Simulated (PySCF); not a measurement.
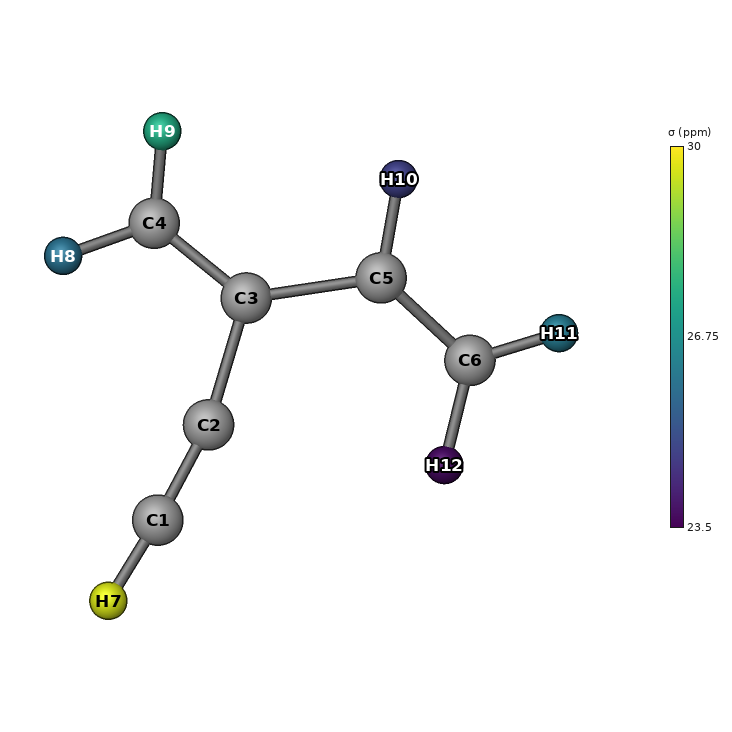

Atoms are coloured by their isotropic NMR shieldings (H only, the others grey). Geometry: a frame of a GFN2-xTB molecular-dynamics simulation, not a minimum. Level of theory: GIAO PBE0/pcSseg-1 NMR shielding, non-relativistic, gas phase (PySCF 2.14.0).

List the isotropic NMR shieldings of the H atoms.

| atom | σ (ppm) |
| --- | --- |
| H7 | 29.57 |
| H8 | 25.92 |
| H9 | 27.46 |
| H10 | 24.79 |
| H11 | 26.15 |
| H12 | 23.71 |

Cost: the PBE0/pcSseg-1 NMR shielding run behind this (12 atoms in its input) took 42 s of wall time on one thread (processor not recorded).
